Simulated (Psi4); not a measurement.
**C2H3O− (SMILES C=C[O-]), step by step**

We compute a structure relaxation (singlet C2H3O−, SVWN-RPA/def2-TZVP), then a single-point energy (doublet C2H3O, USVWN-RPA/def2-TZVP), then a geometry optimisation (doublet C2H3O, USVWN-RPA/def2-TZVP), then a single-point energy (singlet C2H3O−, SVWN-RPA/def2-TZVP) of C2H3O. 

Program for the calculation: Psi4 1.11.

## 1. The structure to begin with

C2H3O− has 6 atoms, charge -1, and is taken as a singlet. As SMILES, `C=C[O-]`. The coordinates come from a GFN2-xTB relaxation. The run starts from this shape.

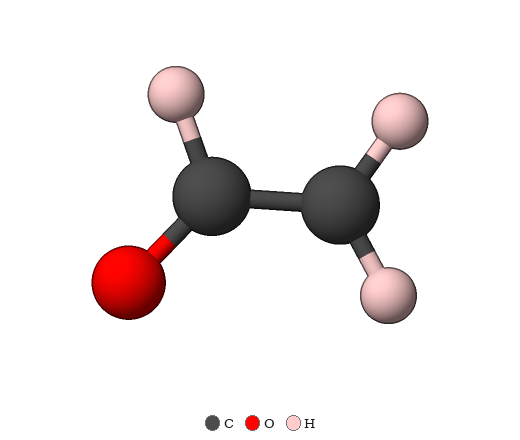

Viewed from a chosen angle; carbon dark grey, oxygen red, hydrogen pink.

## 2. A geometry optimisation at SVWN-RPA/def2-TZVP (density fitting) (run 1)

The input, run.py:

```python
import psi4

psi4.set_memory('1600 MB')
psi4.set_num_threads(1)
psi4.core.set_output_file('output.dat', False)

geom = psi4.geometry("""
-1 1
C     -1.00934052     0.10648607    -0.84189189
C      0.94484417    -0.15253869     0.78767564
O      1.98591318    -2.12492144     1.63705084
H     -1.96161131    -1.51074155    -1.65315131
H     -1.70029998     1.95110443    -1.40049493
H      1.74049445     1.73061118     1.47081164
units au
symmetry c1
""")

E, wfn = psi4.optimize('svwn/def2-TZVP', molecule=geom, return_wfn=True)
print('E =', round(E, 9))
print(geom.to_string(dtype='xyz', units='Angstrom'))
```

Started as:

```sh
$ python run.py
```

output.dat:

```text
[...]
  Running in c1 symmetry.
[...]
  Nuclear repulsion =   63.615231630597805
[...]
  Multiplicity = 1
[...]
  Nalpha       = 12
  Nbeta        = 12
[...]
    Number of basis functions: 111
[...]
   @DF-RKS iter   1:  -151.87460449805408    3.74190e-02   9.99442e-03 DIIS/ADIIS
[...]
   @DF-RKS iter   7:  -152.49855689838523   -4.23483e-12   6.74547e-09 DIIS
[...]
    Orbital Energies [Eh]
    ---------------------
    Doubly Occupied:
       1A    -18.341693     2A     -9.616602     3A     -9.546841
       4A     -0.682747     5A     -0.435479     6A     -0.275897
       7A     -0.202943     8A     -0.158386     9A     -0.119307
      10A     -0.113370    11A      0.017109    12A      0.032892
[...]
  @DF-RKS Final Energy:  -152.49855689838523
   => Energetics <=
    Nuclear Repulsion Energy =             63.2873769601567631
    One-Electron Energy =                -338.9707561916276291
    Two-Electron Energy =                 143.0591059319728799
    DFT Exchange-Correlation Energy =     -19.8742835988872066
    Empirical Dispersion Energy =           0.0000000000000000
    VV10 Nonlocal Energy =                  0.0000000000000000
    Total Energy =                       -152.4985568983852318
[...]
 Multipole Moments:
 ------------------------------------------------------------------------------------
     Multipole            Electronic (a.u.)      Nuclear  (a.u.)        Total (a.u.)
 ------------------------------------------------------------------------------------
 L = 1.  Multiply by 2.5417464519 to convert [e a0] to [Debye]
 Dipole X            :          1.8700067           -1.9634132           -0.0934065
 Dipole Y            :         -1.8968433            2.2067746            0.3099313
 Dipole Z            :          1.5445038           -1.6197275           -0.0752237
 Magnitude           :                                                    0.3323263
[...]
  -Total Gradient:
     Atom            X                  Y                   Z
    ------   -----------------  -----------------  -----------------
       1        0.000004058958     0.000010849707    -0.000122510501
       2       -0.000232554689    -0.000079074322     0.000390267375
       3        0.000080064802     0.000080653886    -0.000163510800
       4        0.000029136283     0.000034619820     0.000017183678
       5        0.000028032807    -0.000024226135    -0.000017734231
       6        0.000077942414     0.000015796633    -0.000113662605
[...]
    Final optimized geometry and variables:
    Molecular point group: c1
    Full point group: C1
    Geometry (in Bohr), charge = -1, multiplicity = 1:
    C           -1.706480802973     0.861512395635    -1.416242884624
    C            0.276191456327     0.587405436922     0.238978218049
    O            1.322862440678    -1.367762570357     1.089305938967
    H           -2.654717825716    -0.791864039394    -2.226232965864
    H           -2.357155344260     2.751023732234    -1.942040191515
    H            1.047296478048     2.496208449855     0.897686116914
[...]
```

Standard output:

```text
Some dependencies such as QCElemental have not yet finished migration to pydantic v2. If issues are encountered please downgrade pydantic or upgrade QCElemental as appropriate
	Energy has increased in a minimization.
	Energy ratio indicates iffy step.
	Intrafrag trust radius decreased to   0.25.
	Unable to completely converge to displaced geometry.
	RMS(dx):  6.666e-07 	Max(dx):  1.892e-06 	RMS(dq):  1.742e-06
	Previous geometry is closer to target in internal coordinates, so using that one.

	Best geometry has RMS(Delta(q)) = 1.74e-06

Optimizer: Optimization complete!
E = -152.498556898
6
-1 1 C2H3O
C                    -0.903030751379     0.455892726480    -0.749443459317
C                     0.146154224470     0.310841570643     0.126461826838
O                     0.700028656458    -0.723788781840     0.576435878349
H                    -1.404816174128    -0.419036403596    -1.178071751178
H                    -1.247352890191     1.455779065111    -1.027683411555
H                     0.554205428998     1.320936624745     0.475035035406
```

Run time: 33 s. Hardware: 1 thread of AMD EPYC 7R43 (Zen 3), shared host; peak memory 0.35 GiB.

Step by step:

| step | energy from the first frame kept (eV) | largest force (eV/Å) |
| --- | --- | --- |
| 0 | 0.0000 | 1.1084 |
| 1 | -0.0184 | 0.3118 |
| 2 | -0.0198 | 0.0652 |
| 3 | -0.0199 | 0.0175 |
| 4 | -0.0199 | 0.0237 |

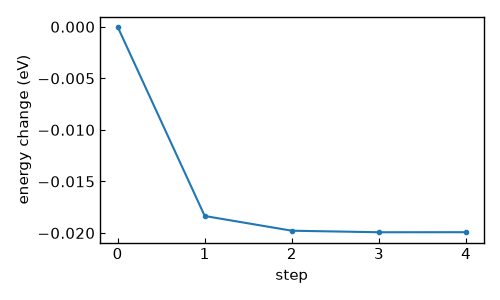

Energy along the run.

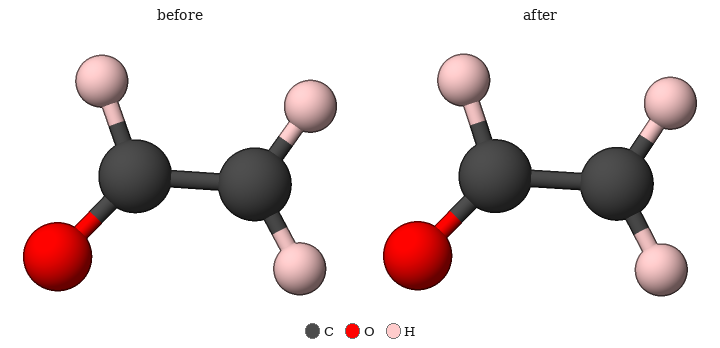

Before and after, at one scale.

After the run. Bond lengths: C1–C2 1.374 Å, C2–O3 1.257 Å, C1–H4 1.096 Å, C1–H5 1.094 Å, C2–H6 1.144 Å. Angles: C1–C2–O3 130.6°, C1–C2–H6 111.9°, O3–C2–H6 117.4°, C2–C1–H4 121.0°, C2–C1–H5 119.9°, H4–C1–H5 119.1°.

## 3. Doublet neutral C2H3O: the energy at USVWN-RPA/def2-TZVP (density fitting) (run 2)

The input, c2h3o.dat:

```
memory 1600 mb

molecule m {
  0 2
  C     -0.545631     0.057917    -0.454969
  C      0.503554    -0.087134     0.420936
  O      1.057429    -1.121764     0.870910
  H     -1.047416    -0.817012    -0.883598
  H     -0.889953     1.057804    -0.733209
  H      0.911605     0.922961     0.769509
  units angstrom
  symmetry c1
}

set {
  reference uks
}

e, wfn = energy('svwn/def2-TZVP', return_wfn=True)
```

Started as:

```sh
$ psi4 -i c2h3o.dat -o c2h3o.out -n 1
```

c2h3o.out:

```text
[...]
  Running in c1 symmetry.
[...]
  Nuclear repulsion =   63.287379177042105
[...]
  Multiplicity = 2
[...]
  Nalpha       = 12
  Nbeta        = 11
[...]
    Number of basis functions: 111
[...]
   @DF-UKS iter   1:  -152.10783106409207   -2.09074e-01   6.95569e-03 DIIS/ADIIS
[...]
   @DF-UKS iter  10:  -152.40239170921791   -1.03637e-07   7.22401e-07 DIIS
[...]
   @S^2 Observed:                7.543369262E-01
[...]
    Orbital Energies [Eh]
    ---------------------
    Alpha Occupied:
       1A    -18.643341     2A     -9.886074     3A     -9.860240
       4A     -0.968669     5A     -0.729169     6A     -0.542000
       7A     -0.476346     8A     -0.432091     9A     -0.399956
      10A     -0.384730    11A     -0.269017    12A     -0.249856
    Alpha Virtual:
      13A     -0.062899    14A      0.008269    15A      0.030015
      16A      0.068791    17A      0.082822    18A      0.128871
      19A      0.146697    20A      0.155160    21A      0.224544
      22A      0.245698    23A      0.255637    24A      0.306537
      25A      0.328341    26A      0.360785    27A      0.374438
[...]
  @DF-UKS Final Energy:  -152.40239170921791
   => Energetics <=
    Nuclear Repulsion Energy =             63.2873791770421050
    One-Electron Energy =                -332.5816466249100358
    Two-Electron Energy =                 136.4662247168125759
    DFT Exchange-Correlation Energy =     -19.5743489781625613
    Empirical Dispersion Energy =           0.0000000000000000
    VV10 Nonlocal Energy =                  0.0000000000000000
    Total Energy =                       -152.4023917092179090
[...]
 Multipole Moments:
 ------------------------------------------------------------------------------------
     Multipole            Electronic (a.u.)      Nuclear  (a.u.)        Total (a.u.)
 ------------------------------------------------------------------------------------
 L = 1.  Multiply by 2.5417464519 to convert [e a0] to [Debye]
 Dipole X            :          1.2395957           -1.9634136           -0.7238178
 Dipole Y            :         -1.4226475            2.2067747            0.7841272
 Dipole Z            :          1.0235937           -1.6197280           -0.5961344
 Magnitude           :                                                    1.2223518
[...]
```

Run time: 11 s. Hardware: 1 thread of AMD EPYC 7R43 (Zen 3), shared host; peak memory 0.31 GiB.

## 4. Doublet neutral C2H3O: a structure relaxation at USVWN-RPA/def2-TZVP (density fitting) (run 3)

The input, c2h3o.xyz:

```xyz
6
C2H3O
C     -0.545631     0.057917    -0.454969
C      0.503554    -0.087134     0.420936
O      1.057429    -1.121764     0.870910
H     -1.047416    -0.817012    -0.883598
H     -0.889953     1.057804    -0.733209
H      0.911605     0.922961     0.769509
```

The input, job.py:

```python
import psi4

psi4.set_memory(1600000000)
psi4.set_num_threads(1)
psi4.core.set_output_file('c2h3o.out', False)

with open('c2h3o.xyz') as f:
    atoms = ''.join(f.readlines()[2:])
molecule = psi4.geometry('0 2\n' + atoms + 'symmetry c1')

psi4.set_options({
    'basis': 'def2-TZVP',
    'reference': 'uks',
})

E = psi4.optimize("svwn")
print(f'svwn energy: {E:.10f} Eh')
print(molecule.to_string(dtype='xyz', units='Angstrom'))
```

Started as:

```sh
$ python job.py
```

c2h3o.out:

```text
[...]
  Running in c1 symmetry.
[...]
  Nuclear repulsion =   63.287379177042105
[...]
  Multiplicity = 2
[...]
  Nalpha       = 12
  Nbeta        = 11
[...]
    Number of basis functions: 111
[...]
   @DF-UKS iter   1:  -152.10783106409207   -2.09074e-01   6.95569e-03 ADIIS/DIIS
[...]
   @DF-UKS iter   9:  -152.40669231701452   -7.38964e-13   2.02799e-09 DIIS
[...]
   @S^2 Observed:                7.539141841E-01
[...]
    Orbital Energies [Eh]
    ---------------------
    Alpha Occupied:
       1A    -18.636843     2A     -9.884882     3A     -9.856657
       4A     -0.978936     5A     -0.715035     6A     -0.544931
       7A     -0.474671     8A     -0.428952     9A     -0.402453
      10A     -0.389716    11A     -0.260712    12A     -0.249317
    Alpha Virtual:
      13A     -0.065039    14A      0.016420    15A      0.032150
      16A      0.068484    17A      0.085413    18A      0.127585
      19A      0.148616    20A      0.149275    21A      0.221970
      22A      0.241073    23A      0.258008    24A      0.317133
      25A      0.341276    26A      0.362636    27A      0.377159
[...]
  @DF-UKS Final Energy:  -152.40669231701452
   => Energetics <=
    Nuclear Repulsion Energy =             63.8239108998252220
    One-Electron Energy =                -333.6764829436526156
    Two-Electron Energy =                 137.0359669911805440
    DFT Exchange-Correlation Energy =     -19.5900872643676536
    Empirical Dispersion Energy =           0.0000000000000000
    VV10 Nonlocal Energy =                  0.0000000000000000
    Total Energy =                       -152.4066923170145174
[...]
 Multipole Moments:
 ------------------------------------------------------------------------------------
     Multipole            Electronic (a.u.)      Nuclear  (a.u.)        Total (a.u.)
 ------------------------------------------------------------------------------------
 L = 1.  Multiply by 2.5417464519 to convert [e a0] to [Debye]
 Dipole X            :          1.2272633           -1.8515125           -0.6242492
 Dipole Y            :         -1.3021264            2.1168356            0.8147092
 Dipole Z            :          1.0119091           -1.5250396           -0.5131305
 Magnitude           :                                                    1.1474933
[...]
  -Total Gradient:
     Atom            X                  Y                   Z
    ------   -----------------  -----------------  -----------------
       1       -0.000003750664     0.000012947395    -0.000011529361
       2        0.000108492574    -0.000114980340     0.000105582378
       3       -0.000034898566     0.000089379896    -0.000033404891
       4       -0.000014632951    -0.000005212756    -0.000010898172
       5       -0.000006950707    -0.000028732674    -0.000004479241
       6       -0.000001444896     0.000009086582    -0.000006598900
[...]
    Final optimized geometry and variables:
    Molecular point group: c1
    Full point group: C1
    Geometry (in Angstrom), charge = 0, multiplicity = 2:
    C           -0.886179056327     0.452364681916    -0.735535149450
    C            0.191658813544     0.343546873553     0.163540265693
    O            0.645707972048    -0.739638833998     0.531805091177
    H           -1.340476319885    -0.462624777561    -1.124075663636
    H           -1.271167407573     1.425938783889    -1.047283693779
    H            0.633323180809     1.298508493206     0.541871728081
[...]
```

On the terminal:

```text
Some dependencies such as QCElemental have not yet finished migration to pydantic v2. If issues are encountered please downgrade pydantic or upgrade QCElemental as appropriate
	Energy ratio indicates iffy step.
	Intrafrag trust radius decreased to   0.25.
	Previous geometry is closer to target in internal coordinates, so using that one.

	Best geometry has RMS(Delta(q)) = 5.05e-06

Optimizer: Optimization complete!
svwn energy: -152.4066923170 Eh
6
0 2 C2H3O
C                    -0.886179056327     0.452364681916    -0.735535149450
C                     0.191658813544     0.343546873553     0.163540265693
O                     0.645707972048    -0.739638833998     0.531805091177
H                    -1.340476319885    -0.462624777561    -1.124075663636
H                    -1.271167407573     1.425938783889    -1.047283693779
H                     0.633323180809     1.298508493206     0.541871728081
```

Run time: 63 s. Hardware: 1 thread of AMD EPYC 7R43 (Zen 3), shared host; peak memory 0.37 GiB.

Step by step:

| step | energy from the first frame kept (eV) | largest force (eV/Å) |
| --- | --- | --- |
| 0 | 0.0000 | 2.7559 |
| 1 | -0.1077 | 0.7569 |
| 2 | -0.1163 | 0.1719 |
| 3 | -0.1169 | 0.0524 |
| 4 | -0.1169 | 0.0464 |
| 5 | -0.1170 | 0.0098 |

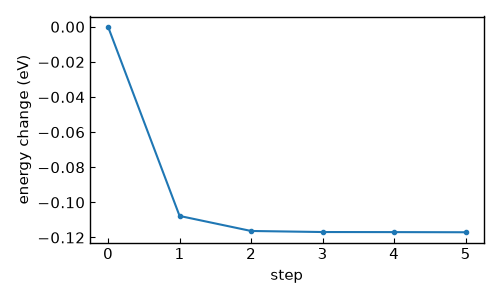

Energy along the run.

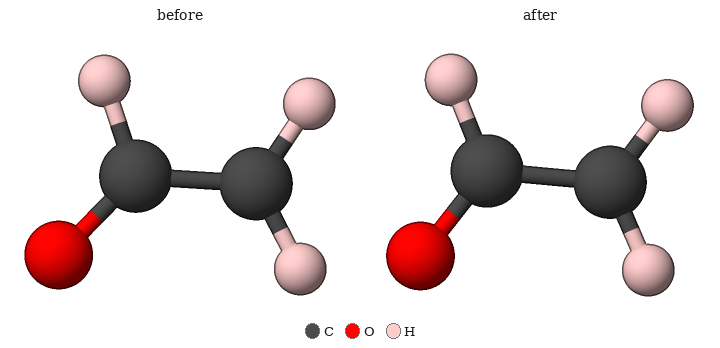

Before and after, at one scale.

After the run. Bond lengths: C1–C2 1.408 Å, C2–O3 1.231 Å, C1–H4 1.093 Å, C1–H5 1.092 Å, C2–H6 1.118 Å. Angles: C1–C2–O3 122.8°, C1–C2–H6 116.9°, O3–C2–H6 120.3°, C2–C1–H4 118.7°, C2–C1–H5 121.4°, H4–C1–H5 119.9°.

## 5. A single-point energy at SVWN-RPA/def2-TZVP (density fitting) (run 4)

The input, job.inp:

```
memory 1600 mb

molecule geom {
  -1 1
  C     -0.528779     0.054389    -0.441061
  C      0.549059    -0.054429     0.458014
  O      1.003108    -1.137614     0.826279
  H     -0.983076    -0.860600    -0.829601
  H     -0.913767     1.027963    -0.752809
  H      0.990723     0.900533     0.836346
  symmetry c1
}

set globals {
  reference rks
}

energy_value, wavefunction = energy("svwn/def2-TZVP", return_wfn=True)
print_variables()
```

Started as:

```sh
$ psi4 job.inp job.out -n 1
```

job.out:

```text
[...]
  Running in c1 symmetry.
[...]
  Nuclear repulsion =   63.823929114277249
[...]
  Multiplicity = 1
[...]
  Nalpha       = 12
  Nbeta        = 12
[...]
    Number of basis functions: 111
[...]
   @DF-RKS iter   1:  -151.87973959105301    3.22253e-02   9.92059e-03 ADIIS/DIIS
[...]
   @DF-RKS iter  10:  -152.49383187699948   -1.07851e-07   4.37396e-07 DIIS
[...]
    Orbital Energies [Eh]
    ---------------------
    Doubly Occupied:
       1A    -18.339958     2A     -9.615362     3A     -9.541427
       4A     -0.696485     5A     -0.420255     6A     -0.281691
       7A     -0.200232     8A     -0.155266     9A     -0.123709
      10A     -0.118711    11A      0.016563    12A      0.041695
[...]
  @DF-RKS Final Energy:  -152.49383187699948
   => Energetics <=
    Nuclear Repulsion Energy =             63.8239291142772487
    One-Electron Energy =                -340.0424798982986658
    Two-Electron Energy =                 143.6113441443948773
    DFT Exchange-Correlation Energy =     -19.8866252373729147
    Empirical Dispersion Energy =           0.0000000000000000
    VV10 Nonlocal Energy =                  0.0000000000000000
    Total Energy =                       -152.4938318769994794
[...]
 Multipole Moments:
 ------------------------------------------------------------------------------------
     Multipole            Electronic (a.u.)      Nuclear  (a.u.)        Total (a.u.)
 ------------------------------------------------------------------------------------
 L = 1.  Multiply by 2.5417464519 to convert [e a0] to [Debye]
 Dipole X            :          1.8986495           -1.8515123            0.0471372
 Dipole Y            :         -1.8155437            2.1168357            0.3012920
 Dipole Z            :          1.5674417           -1.5250380            0.0424037
 Magnitude           :                                                    0.3078910
[...]
```

It took 8.7 s on 1 thread of AMD EPYC 7R43 (Zen 3), shared host; peak memory 0.32 GiB.

## 6. Outcome

| quantity | value |
| --- | --- |
| run 1, SVWN-RPA/def2-TZVP: total energy at the end | -152.49856 Eh |
| run 1, SVWN-RPA/def2-TZVP: HOMO energy | 0.90 eV |
| run 1, SVWN-RPA/def2-TZVP: LUMO energy | 5.68 eV |
| run 1, SVWN-RPA/def2-TZVP: HOMO–LUMO gap (to an unbound level, set by the basis) | 4.79 eV |
| doublet neutral C2H3O, run 2: total energy | -152.40239 Eh |
| doublet neutral C2H3O, run 2: dipole moment | 3.11 D |
| doublet neutral C2H3O, run 2: HOMO energy (highest over α and β) | -6.53 eV |
| doublet neutral C2H3O, run 2: LUMO energy (lowest over α and β) | -6.19 eV |
| doublet neutral C2H3O, run 2: ⟨S²⟩ | 0.754 |
| doublet neutral C2H3O, run 3: total energy at the end | -152.40669 Eh |
| doublet neutral C2H3O, run 3: dipole moment | 2.92 D |
| doublet neutral C2H3O, run 3: HOMO energy (highest over α and β) | -6.53 eV |
| doublet neutral C2H3O, run 3: LUMO energy (lowest over α and β) | -5.93 eV |
| doublet neutral C2H3O, run 3: ⟨S²⟩ | 0.754 |
| run 4, SVWN-RPA/def2-TZVP: total energy | -152.49383 Eh |
| run 4, SVWN-RPA/def2-TZVP: HOMO energy | 1.13 eV |
| run 4, SVWN-RPA/def2-TZVP: LUMO energy | 5.59 eV |
| run 4, SVWN-RPA/def2-TZVP: HOMO–LUMO gap (to an unbound level, set by the basis) | 4.45 eV |
| adiabatic ionisation energy (to the doublet neutral, no zero-point term) | 2.500 eV |

What this shows: The adiabatic ionisation energy (to the doublet neutral, no zero-point term) is 2.50 eV (241 kJ/mol). The optimisation (run 1, SVWN-RPA/def2-TZVP) took 5 steps and changed the energy by -0.020 eV. The HOMO (run 1, SVWN-RPA/def2-TZVP) lies at positive energy, 0.90 eV; only total energies tell whether the electron is bound. The optimisation (doublet neutral C2H3O, run 3) took 6 steps and changed the energy by -0.117 eV. The HOMO (run 4, SVWN-RPA/def2-TZVP) lies at positive energy, 1.13 eV; only total energies tell whether the electron is bound.
